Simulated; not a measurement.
# MoSi2N4/MoSi2N4 (MoSi2N4 type bilayer): the gap up the ladder of methods

Aim: the gap of MoSi2N4/MoSi2N4 (MoSi2N4 type bilayer) at several levels of theory on one structure, with the time that each takes.

Calculated with an electronic-structure code; density functionals, hybrids and G0W0, plane waves, PAW.

### Step 1. The starting structure

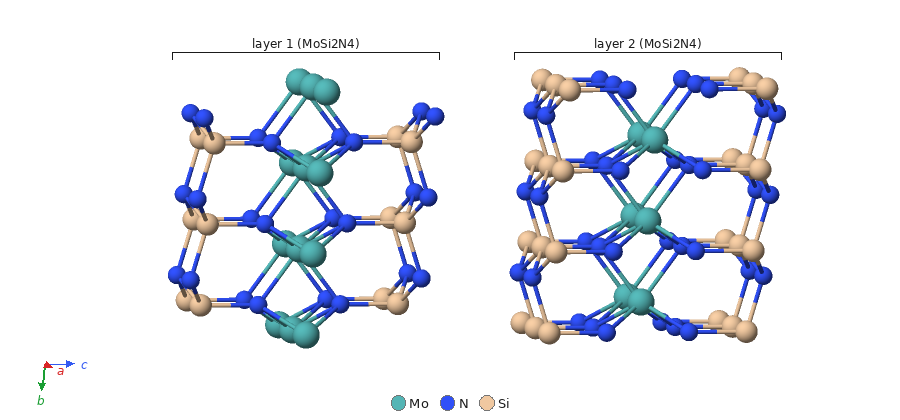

The starting structure, seen from the side, with the c axis across the page (molybdenum teal, nitrogen blue, silicon light orange). 2×3×1 cells are drawn. Bonds to atoms that aren't drawn are left out. Some periodic images of atoms are drawn too.

The cell holds 14 atoms: 2 Mo, 8 N and 4 Si. Cell: a = 2.893 Å, b = 2.893 Å, c = 57.900 Å, α = 90.0°, β = 90.0°, γ = 120.0°. Regions: layer 1 (MoSi2N4), 7 atoms (1 Mo, 4 N and 2 Si); layer 2 (MoSi2N4), 7 atoms (1 Mo, 4 N and 2 Si). Vacuum lies along c.

As a file:

```xyz
14
Lattice="2.8930 0.0000 0.0000 -1.4465 2.5054 0.0000 0.0000 0.0000 57.9000" Properties=species:S:1:pos:R:3
Mo    0.0000    0.0000   23.7806
N     0.0000    1.6703   25.0235
N     0.0000    1.6703   22.5372
Si    0.0000    1.6703   26.7627
Si    0.0000    1.6703   20.7973
N     1.4465    0.8351   27.2715
N     1.4465    0.8351   20.2862
Mo    0.0000    1.6703   34.1194
N     0.0000    0.0000   35.3628
N     0.0000    0.0000   32.8765
Si    0.0000    0.0000   37.1027
Si    0.0000    0.0000   31.1373
N     1.4465    0.8351   37.6138
N     1.4465    0.8351   30.6285
```

The structure was relaxed with PBE-D3(BJ). At the settings of the band run the largest force is still 0.13 eV/Å. The runs that relaxed it are not among those shown. The Coulomb interaction is cut off across the vacuum.

The logs state that the PAW files were generated under PBE.

### Step 2. PBE on the 9×9×1 mesh

Levels along a band path and on the mesh show where this functional puts the band edges.

This step: DFT, PBE, plane waves, PAW; PAW set soft_1.

Input file input.yaml:

```yaml
crystal:
  lattice:
    - [2.8930289679, 0.0, 0.0]
    - [-1.4465144839, 2.5054365801, 0.0]
    - [0.0, 0.0, 57.9]
  atoms:
    - { symbol: Mo, position: [0.0, 0.0, 0.4107182548] }
    - { symbol: "N", position: [0.3333333333, 0.6666666667, 0.4321850599] }
    - { symbol: "N", position: [0.3333333333, 0.6666666667, 0.3892432908] }
    - { symbol: Si, position: [0.3333333333, 0.6666666667, 0.4622225449] }
    - { symbol: Si, position: [0.3333333333, 0.6666666667, 0.3591929791] }
    - { symbol: "N", position: [0.6666666667, 0.3333333333, 0.4710100508] }
    - { symbol: "N", position: [0.6666666667, 0.3333333333, 0.3503666239] }
    - { symbol: Mo, position: [0.3333333333, 0.6666666667, 0.5892817452] }
    - { symbol: "N", position: [0.0, 0.0, 0.6107567092] }
    - { symbol: "N", position: [0.0, 0.0, 0.5678149401] }
    - { symbol: Si, position: [0.0, 0.0, 0.6408070209] }
    - { symbol: Si, position: [0.0, 0.0, 0.5377774551] }
    - { symbol: "N", position: [0.6666666667, 0.3333333333, 0.6496333761] }
    - { symbol: "N", position: [0.6666666667, 0.3333333333, 0.5289899492] }
  periodic: [true, true, false]
kpoints:
  mp_grid: { grid: [9, 9, 1] }
  band_path:
    path:
      - [0, 0, 0]
      - [0.5, 0, 0]
      - [0.3333333333333, 0.3333333333333, 0]
      - [0, 0, 0]
    npoints: 10
hamiltonian:
  xc: pbe
  pseudopotentials: { kind: paw, paw: { folder: soft_1 } }
scf:
  occupations: { method: fermi_dirac, width: 0.02 }
  n_extra_bands: 8
output:
  eigenvalues: true
  forces: true
  stress: true
  write_density: true
  write_potential: true
  elf: true
  volumetric_format: npy
```

The run is started by

```
$ dft run input.yaml --threads 8 --pin off --max-ram 17510MiB --backend cpu --events-out ev --progress --plain --runs-dir out
```

Numbers of over 12 decimals in the logs are rounded to 6 here.

What it wrote:

```text
scf.n_extra_bands = 8 over 42 filled bands (N_el = 84.0): the run solves 50 bands
Engine: dft, aarch64-unknown-linux-gnu
Pseudopotentials: kind: paw
Pseudopotential: Mo, paw, valence charge 14, recommended cutoff 420 eV (normal), soft_1/Mo.paw
Pseudopotential: N, paw, valence charge 5, recommended cutoff 420 eV (normal), soft_1/N.paw
Pseudopotential: Si, paw, valence charge 4, recommended cutoff 420 eV (normal), soft_1/Si.paw
Functional definition: PBE
  parameter kappa = 0.804
  parameter beta = 0.066725
  exchange = pbe_x(kappa = kappa, mu = beta*pi^2/3)
  correlation = pbe_c(beta = beta)
Crystal: 14 atoms, lattice volume = 419.677 Å³
Basis set: ecut = 420 eV, 8173 PW (Γ), exchange–correlation on 40×40×800 points (8 copies of the dense FFT grid, shifted against one another)
Bands: 50, of which v1, the nominal top of the filled ones, is band 42 counted from 1 (41 counted from 0)
Symmetry: 12 space group operations
Space group: P-3m1 (ITA 164), of the structure as read, at distance tolerance 7.5e-5 Å
k-points: 12 of 81
Non-local potential: Mo, projectors of the file, l = 0: 3, l = 1: 2, l = 2: 2, l = 3: 1
Non-local potential: N, projectors of the file, l = 0: 2, l = 1: 2, l = 2: 1
Non-local potential: Si, projectors of the file, l = 0: 2, l = 1: 2, l = 2: 1
PAW form: soft (Blöchl's): semilocal exchange-correlation on the pseudo side does not see the compensation charge
PAW one-centre angular grid: Mo, 590 points (default); XC on 64 Gauss nodes
PAW one-centre angular grid: N, 110 points (default); XC on 64 Gauss nodes
PAW one-centre angular grid: Si, 110 points (default); XC on 64 Gauss nodes
Initial density: superposition of atomic densities (neutral atoms: chi_scale 0, normalization atom)
Initial wavefunctions: pseudopotential atomic-orbital guess
Functional: x = pbe(κ = 0.804, μ = 0.219515), c = pbe(β = 0.066725)
SCF iter   1: F=—  HF=-15559.695575 eV  |F-HF|=—  |Δ(HF+E_count)|=         —  Δρ=1.21e-1  dr2=7.32e1  ethr=3.10e-3  ⟨swp⟩=14.2  Hψ=4669  notcnv=0
preconditioner: auto → Resta (q_TF=auto, 2.087 Å⁻¹)  ε∞=2.3  [insulator: Δε(μ)=1.972 eV  Ē_g=12.978 eV  σ=0.020 eV  W_gap=1.00  n_scr=38 (ndim 8)  ℏωp=14.9 eV  f_vac=0.639  D(μ)=0.00/eV (n_scr^D=0)  ε∞_Penn≈2.3  vacuum switching on, ρ_ref=1.2e-2 e/Å³]
SCF iter   2: F=—  HF=-15544.291026 eV  |F-HF|=—  |Δ(HF+E_count)|=    1.54e1  Δρ=6.79e-2  dr2=2.85e1  ethr=3.10e-3  ⟨swp⟩=6.9  Hψ=2506  notcnv=0  defer=22
SCF iter   3: F=—  HF=-15540.629765 eV  |F-HF|=—  |Δ(HF+E_count)|=    3.66e0  Δρ=2.52e-2  dr2=2.73e0  ethr=3.10e-3  ⟨swp⟩=5.2  Hψ=1733  notcnv=0  defer=28
SCF iter   4: F=—  HF=-15540.155807 eV  |F-HF|=—  |Δ(HF+E_count)|=   4.74e-1  Δρ=1.09e-2  dr2=3.04e-1  ethr=3.10e-3  ⟨swp⟩=3.1  Hψ=906  notcnv=0  defer=30
SCF iter   5: F=—  HF=-15540.209411 eV  |F-HF|=—  |Δ(HF+E_count)|=   5.36e-2  Δρ=5.07e-3  dr2=1.49e-1  ethr=3.62e-4  ⟨swp⟩=3.6  Hψ=1337  notcnv=0  defer=30
SCF iter   6: F=—  HF=-15540.183816 eV  |F-HF|=—  |Δ(HF+E_count)|=   2.56e-2  Δρ=1.86e-3  dr2=1.78e-2  ethr=1.78e-4  ⟨swp⟩=3.4  Hψ=1137  notcnv=0  defer=30
SCF iter   7: F=—  HF=-15540.185442 eV  |F-HF|=—  |Δ(HF+E_count)|=   1.63e-3  Δρ=9.40e-4  dr2=1.83e-2  ethr=2.12e-5  ⟨swp⟩=3.9  Hψ=1623  notcnv=0  defer=30
SCF iter   8: F=—  HF=-15540.183453 eV  |F-HF|=—  |Δ(HF+E_count)|=   1.99e-3  Δρ=3.80e-4  dr2=4.83e-4  ethr=2.12e-5  ⟨swp⟩=4.3  Hψ=964  notcnv=0  defer=30
SCF iter   9: F=—  HF=-15540.183482 eV  |F-HF|=—  |Δ(HF+E_count)|=   2.93e-5  Δρ=1.40e-4  dr2=1.79e-4  ethr=5.75e-7  ⟨swp⟩=3.3  Hψ=1470  notcnv=0  defer=30
SCF iter  10: F=—  HF=-15540.183467 eV  |F-HF|=—  |Δ(HF+E_count)|=   1.47e-5  Δρ=4.81e-5  dr2=9.12e-6  ethr=2.13e-7  ⟨swp⟩=3.4  Hψ=1203  notcnv=0  defer=30
SCF iter  11: F=—  HF=-15540.183444 eV  |F-HF|=—  |Δ(HF+E_count)|=   2.36e-5  Δρ=2.71e-5  dr2=3.58e-6  ethr=1.09e-8  ⟨swp⟩=3.5  Hψ=1469  notcnv=0  defer=30
SCF iter  12: F=—  HF=-15540.183443 eV  |F-HF|=—  |Δ(HF+E_count)|=   5.03e-7  Δρ=1.17e-5  dr2=5.45e-7  ethr=4.26e-9  ⟨swp⟩=2.8  Hψ=1049  notcnv=0  defer=30
SCF iter  13: F=-15540.183443 eV  HF=-15540.183443 eV  |F-HF|=2.87e-8  |Δ(HF+E_count)|=   3.77e-8  Δρ=3.20e-6  dr2=4.27e-8  ethr=1.19e-10  ⟨swp⟩=31.9  Hψ=8505  notcnv=0
SCF 1 converged in 13 iterations: F = -15540.183443 eV  dr2 = 4.27e-8
[...]
NSCF: frozen V_eff on 31 k-points
WARN: The output density's exchange-correlation potential varies sharply where the density is thin. Do not read a vacuum level from v_tot or v_xc, or from such a field of the output density. On a cell that repeats whose density bears no net charge and no dipole along the vacuum's axis use v_es (v_loc + v_h of the components); under efield.dipole_correction with no amplitude use v_es + v_field, which holds any externa [...]
SCF converged after 13 iterations
Free energy (F): -15540.183443 eV
Harris-Foulkes:  -15540.183443 eV  (|F-HF|=2.87e-8)
Internal energy: -15540.183443 eV  (E = F + TS)
E sigma→0 (E₀):  -15540.183443 eV
Fermi energy:    -4.483666 eV
--- Per-component energies (eV) ---
  E_band       = -1629.436522
  E_kinetic    = 2075.249725
  E_local      = -708143.369799  (includes V_loc(G=0)·N_el)
  E_nonlocal   = 656.477888
  E_hartree    = 352758.348975
  E_xc         = -1064.068813
  E_vxc        = -1247.011088  (∫ρ·V_xc dr)
  E_paw        = -9494.513904  (= ΣΔE_a)
  E_vpaw       = -487.481232  (= ΣTr[D̂ρ^β])
  E_aug_tail   = 0.007247  (compensation charges beyond the density's cutoff)
  E_ewald      = 347671.685239
  E_smearing   = -0.000000  (= −TS)
  E_closure    = 0.000000  (closes the sum)
  Σ components = -15540.183443   (vs F -15540.183443, Δ=0.00e0)
--- Forces (eV/Å), atoms counted from 1 ---
  atom   1  Mo     0.00000000    -0.00000000    -0.01308354
  atom   2  N      0.00000000    -0.00000000     0.01107706
  atom   3  N      0.00000000    -0.00000000    -0.01831858
  atom   4  Si     0.00000000    -0.00000000     0.04529207
  atom   5  Si     0.00000000     0.00000000    -0.12978776
  atom   6  N     -0.00000000     0.00000000     0.02551685
  atom   7  N      0.00000000     0.00000000    -0.06780356
  atom   8  Mo    -0.00000000     0.00000000     0.01308354
  atom   9  N     -0.00000000     0.00000000     0.01831858
  atom  10  N     -0.00000000     0.00000000    -0.01107706
  atom  11  Si    -0.00000000     0.00000000     0.12978776
  atom  12  Si    -0.00000000     0.00000000    -0.04529207
  atom  13  N     -0.00000000    -0.00000000     0.06780356
  atom  14  N      0.00000000    -0.00000000    -0.02551685
  max |Σ_I F_I| component: 4.16e-17 eV/Å
--- 2D stress c σ (N/m, compression-positive) ---
        8.892815       0.000000       0.000000
        0.000000       8.892815       0.000000
        0.000000       0.000000       0.000000
  P = ½ c Tr σ = 8.8928 N/m
--- Band table (eV; the first three rows and the last of 12) ---
  k-point 0: bands = [... 38 lower, -7.8437, -7.5412, -5.4083, -5.3447, -2.5612, -2.5612, -2.5611, -2.5611, ... 4 higher]
  k-point 1: bands = [... 38 lower, -7.5778, -7.4159, -5.6444, -5.6164, -2.7568, -2.6972, -2.6024, -2.6021, ... 4 higher]
  k-point 2: bands = [... 38 lower, -7.7141, -7.5256, -6.3475, -6.3391, -2.6696, -2.6535, -2.6530, -2.6069, ... 4 higher]
  k-point 11: bands = [... 38 lower, -7.6647, -7.4881, -5.7112, -5.6869, -3.5957, -3.5957, -1.2826, -1.2826, ... 4 higher]
```

Run time: 7.2 s. Hardware: 8 threads of Arm Neoverse V2, shared host; peak memory 1.4 GiB; 52 s of CPU time.

This step gave:

| Item | Value |
| --- | --- |
| filled bands | 42 |
| gap | 1.749 eV |
| valence top at | Γ |
| conduction bottom at | K |
| least direct gap | 2.091 eV |
| cell height | 57.9 Å |
| thickness between outer atoms | 17.33 Å |
| ionisation potential (top face) | 5.344 eV |
| electron affinity (top face) | 3.595 eV |

Over mesh and path the gap is 1.749 eV, from k = Γ to k = (0.333, 0.333, 0.000). The least direct gap found is 2.091 eV, at k = (0.333, 0.333, 0.000). The program's warnings for this run: xc potential rough in thin density.

### Step 3. PBE+SOC on the 9×9×1 mesh

This run has two-component orbitals with spin-orbit coupling.

This step: DFT, PBE with spin-orbit coupling, plane waves, PAW; PAW set soft_1.

input.yaml: that of step 2 with these lines changed.

```diff
@@ -24,14 +24,13 @@
   band_path:
-    path:
-      - [0, 0, 0]
-      - [0.5, 0, 0]
-      - [0.3333333333333, 0.3333333333333, 0]
-      - [0, 0, 0]
-    npoints: 10
+    path: [[0.0, 0.0, 0.0], [0.5, 0.0, 0.0], [0.3333333333, 0.3333333333, 0.0]]
+    npoints: 1
 hamiltonian:
   xc: pbe
-  pseudopotentials: { kind: paw, paw: { folder: soft_1 } }
+  pseudopotentials: { kind: paw_fr, paw: { folder: soft_1 } }
 scf:
-  occupations: { method: fermi_dirac, width: 0.02 }
-  n_extra_bands: 8
+  occupations: { method: fixed }
+  n_extra_bands: 16
+magnetization:
+  noncollinear: true
+  spin_orbit: true
 output:
@@ -40,5 +39 @@
   stress: true
-  write_density: true
-  write_potential: true
-  elf: true
-  volumetric_format: npy
```

What it wrote:

```text
[...]
non-collinear run that drives no moment, with spin-orbit: no starting moment large enough to seed its density (crystal.atoms[].spin), no starting occupations that ask for one, no magnetisation constraint and no magnetic field, so the semilocal B_xc is pinned to zero
Crystal: 14 atoms, lattice volume = 419.677 Å³
Basis set: ecut = 420 eV, 8173 PW (Γ), exchange–correlation on 40×40×800 points (8 copies of the dense FFT grid, shifted against one another)
Bands: 100, of which v1, the nominal top of the filled ones, is band 84 counted from 1 (83 counted from 0)
Symmetry: 12 space group operations + 12 with time reversal
[...]
k-points: 12 of 81
Projection manifold: j_resolved (fully-relativistic pseudo-atomic orbitals)
[...]
atom  10  N     -0.00000000     0.00000000    -0.01097444
  atom  11  Si    -0.00000000     0.00000000     0.12957687
  atom  12  Si    -0.00000000     0.00000000    -0.04509700
  atom  13  N      0.00000000     0.00000000     0.06771284
  atom  14  N      0.00000000    -0.00000000    -0.02542780
  max |Σ_I F_I| component: 6.94e-17 eV/Å
--- 2D stress c σ (N/m, compression-positive) ---
        8.881992       0.000000       0.000000
        0.000000       8.881992       0.000000
        0.000000       0.000000       0.000000
  P = ½ c Tr σ = 8.8820 N/m
--- Band table (eV; the first three rows and the last of 12) ---
  k-point 0: bands = [... 80 lower, -5.4079, -5.4079, -5.3444, -5.3444, -2.6102, -2.6102, -2.6101, -2.6101, ... 12 higher]
  k-point 1: bands = [... 80 lower, -5.6439, -5.6439, -5.6159, -5.6159, -2.7710, -2.7710, -2.7177, -2.7177, ... 12 higher]
  k-point 2: bands = [... 80 lower, -6.3464, -6.3464, -6.3381, -6.3381, -2.7081, -2.7081, -2.6814, -2.6814, ... 12 higher]
  k-point 11: bands = [... 80 lower, -5.7640, -5.7640, -5.6325, -5.6325, -3.5981, -3.5981, -3.5953, -3.5953, ... 12 higher]
[key lines of the parts left out:]
SCF converged after 12 iterations
Magnetization: |M| = 0.0000 μB,  M = (+0.0000, +0.0000, +0.0000) μB
Free energy (F): -15542.532755 eV
Fermi energy:    -5.344391 eV
```

The job ended after 35 s (8 threads; peak memory 4.8 GiB; 4.5 min of CPU time).

Numbers from this step:

```yaml
gap: 1.746 eV
valence_top_at: Γ
conduction_bottom_at: K
least_direct_gap: 2.034 eV
cell_height: 57.9 Å
thickness_between_outer_atoms: 17.33 Å
ionisation_potential_top_face: 5.344 eV
electron_affinity_top_face: 3.598 eV
```

Over mesh and listed points the gap is 1.746 eV, from k = Γ to k = (0.333, 0.333, 0.000). The least direct gap found is 2.034 eV, at k = (0.333, 0.333, 0.000). PBE+SOC against PBE: 1.746 − 1.749 = −0.003 eV, with the same mesh, set of files (read in its fully relativistic form for the spin-orbit run) and cutoff, and both edges at the same k points. The spin-orbit run sees mesh and listed points alone, so its gap is an upper bound: the coupling can move an edge off these points, and the change over the zone, its sign included where it is small, is not known.

### Step 4. HSE06 on the 6×6×1 mesh

HSE06 mixes in a quarter of exact exchange at short range.

This step: DFT, HSE06, plane waves, PAW; PAW set soft_1.

input.yaml: that of step 3 with these lines changed.

```diff
@@ -22,3 +22,3 @@
 kpoints:
-  mp_grid: { grid: [9, 9, 1] }
+  mp_grid: { grid: [6, 6, 1] }
   band_path:
@@ -27,13 +27,12 @@
 hamiltonian:
-  xc: pbe
-  pseudopotentials: { kind: paw_fr, paw: { folder: soft_1 } }
+  xc: hse06
+  pseudopotentials: { kind: paw, paw: { folder: soft_1 } }
 scf:
   occupations: { method: fixed }
-  n_extra_bands: 16
-magnetization:
-  noncollinear: true
-  spin_orbit: true
+  n_extra_bands: 8
 output:
   eigenvalues: true
-  forces: true
-  stress: true
+  write_density: true
+  write_potential: true
+  elf: true
+  volumetric_format: npy
```

What it wrote:

```text
[...]
davidson cushion auto → on  (no smearing: the cushion is to keep the highest requested band from converging to the state above it; pin scf.eigensolver.cushion to override)
Crystal: 14 atoms, lattice volume = 419.677 Å³
Basis set: ecut = 420 eV, 8173 PW (Γ)
Bands: 50, of which v1, the nominal top of the filled ones, is band 42 counted from 1 (41 counted from 0)
Symmetry: 12 space group operations
[...]
k-points: 7 of 36
[...]
k-point 0: bands = [... 38 lower, -8.8021, -8.4942, -6.0014, -5.9415, -2.2587, -2.2587, -2.2586, -2.2586, ... 4 higher]
  k-point 1: bands = [... 38 lower, -8.5773, -8.4198, -6.6495, -6.6381, -2.4686, -2.3984, -2.3551, -2.3546, ... 4 higher]
  k-point 2: bands = [... 38 lower, -8.6160, -8.3852, -7.3704, -7.3369, -2.2518, -2.2511, -2.2253, -2.1964, ... 4 higher]
  k-point 6: bands = [... 38 lower, -8.6594, -8.4654, -6.2399, -6.2192, -3.6299, -3.6299, -0.8282, -0.8282, ... 4 higher]
  the weakly bound empty levels are not read free of the cell's end (exact_exchange)
[key lines of the parts left out:]
Free energy (F): -15545.811163 eV
Fermi energy:    -5.941473 eV
```

The job ended after 66 s (8 threads; peak memory 7.1 GiB).

This step gave:

| Item | Value |
| --- | --- |
| gap | 2.312 eV |
| valence top at | Γ |
| conduction bottom at | K |
| least direct gap | 2.589 eV |
| ionisation potential (top face) | 5.941 eV |
| electron affinity (top face) | 3.630 eV |
| exact-exchange fraction | 0.25 |

Over mesh and listed points the gap is 2.312 eV, from k = Γ to k = (0.333, 0.333, 0.000). The least direct gap found is 2.589 eV, at k = (0.333, 0.333, 0.000). HSE06 against PBE: 2.312 − 1.749 = +0.563 eV. The runs also differ in mesh (9×9×1 and 6×6×1), so how much of this comes from the functional alone is not known. The program's warnings for this run: metallic iterate; xc potential rough in thin density.

(Continued in part 2 of 2.)

[Paths, hosts, dates, memory and timing lines, banners, echoed tables and standing remarks are left out of the program output.]

[Logs are printed without paths, hosts, clocks, repeated set-up lines and the standing remarks that a program may print on its own settings, such as how far it seeks lower states.]

[Runs of the session that timed out or met a known fault of the program may be left out.]

[Cells called generated may have been cut or substituted from an entry of the Crystallography Open Database or the Materials Project.]

[Hosts, paths, dates, database ids (printed as entryN), source tags and the programs' standing remarks are cut or masked in the printed files.]
